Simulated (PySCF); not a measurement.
## Electronic structure of C₆H₁₀O₂SSi in real space

Input

```
{"job": {"kind": "nmr", "xc": "PBE0", "basis": "pcSseg-1"}, "charge": 0, "multiplicity": 1}
C      2.518549     0.053528     1.103524
S      2.584980    -0.556536    -0.611759
C      0.927783    -0.645459    -0.995077
C      0.243619    -0.952401    -2.133206
C     -1.027584    -0.563800    -1.560812
O     -2.152575    -0.349013    -1.928031
C     -0.333432    -0.315892    -0.189804
C     -0.713897    -1.321894     0.887263
O     -0.397680     0.984096     0.290536
Si    -1.619715     2.057029     0.130878
H      3.481857     0.508645     1.309062
H      2.350684    -0.781664     1.776495
H      1.724034     0.787698     1.182402
H      0.546048    -1.304779    -3.100329
H     -1.780274    -1.230810     1.082268
H     -0.175193    -1.116070     1.809754
H     -0.498133    -2.334164     0.554156
H     -1.029664     3.093521     0.970222
H     -2.863193     1.516992     0.673786
H     -1.791364     2.481652    -1.254365
```

Run with:

```sh
OMP_NUM_THREADS=1 python probes_run.py task.json out
```

Geometry: GFN2-xTB.

The calculation used PBE0/pcSseg-1, SCF density, gas phase, non-relativistic in PySCF 2.14.0.

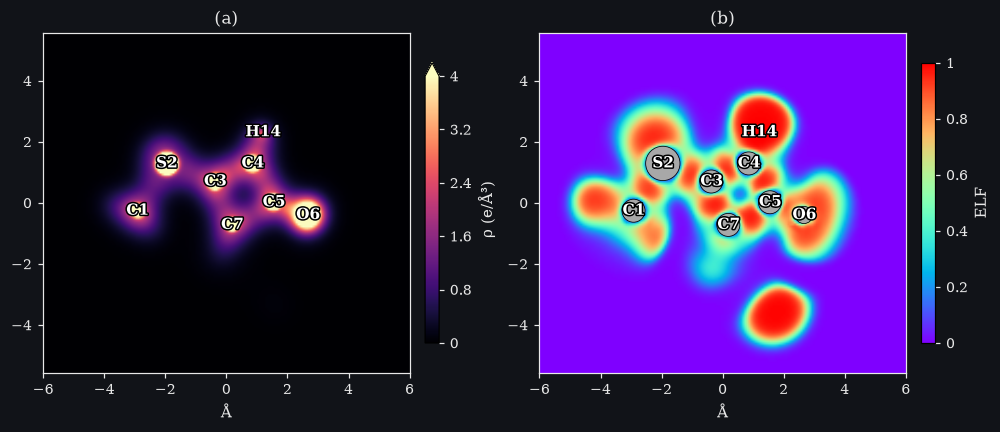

Figure 1. (a) electron density; (b) ELF on the plane of atoms C3, C4 and C5. Grey discs cover the atomic cores in the ELF map.

Interpret the plot.

Atoms in the plane: C, S, O and H. C–O (1.20 Å): ρ is about 3.3 e/Å³ halfway; the ELF peaks at about 0.85 between the atoms: a multiple bond. C–C (1.36 Å): ρ is about 2.2 e/Å³ halfway; the ELF peaks at about 0.90 between the atoms (a covalent bond). C–S (1.70 Å): ρ is about 1.5 e/Å³ halfway; the ELF peaks at about 0.90 between the atoms (a covalent bond). C–H (1.07 Å): the density is about 2.1 e/Å³ at the midpoint; the ELF climbs to about 1 towards the hydrogen, as it does in any bond to H (a covalent bond by its length). C–C (1.45 Å): ρ at the midpoint is about 1.9 e/Å³; the ELF peaks at about 0.95 between the atoms; a covalent bond. The ELF also peaks beside O6 and S2, away from the bonds: lone-pair regions.

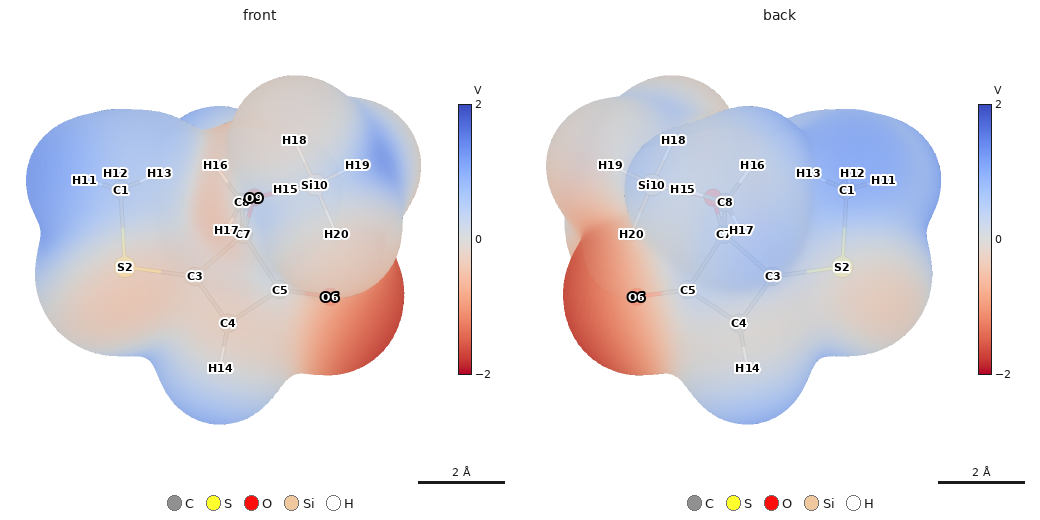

Figure 2. The molecular electrostatic potential painted on the density surface at 0.001 e/bohr³, seen from the front and from behind; the colour scale runs from red (negative) to blue (positive).

Describe the electrostatic potential map.

The most negative region (about −1.6 V) lies over O6, the most positive (about +1.1 V) over Si10, H11 and H12. O6 is a likely acceptor of a hydrogen bond.

What dipole moment does the calculation give?

Its dipole moment is 3.73 D.

Cost: the PBE0/pcSseg-1 NMR shielding run behind this (20 atoms in its input) took 78 s on one thread of Arm Neoverse V1, with a peak memory of 1 GiB. The host was shared with other jobs, which can slow a run.
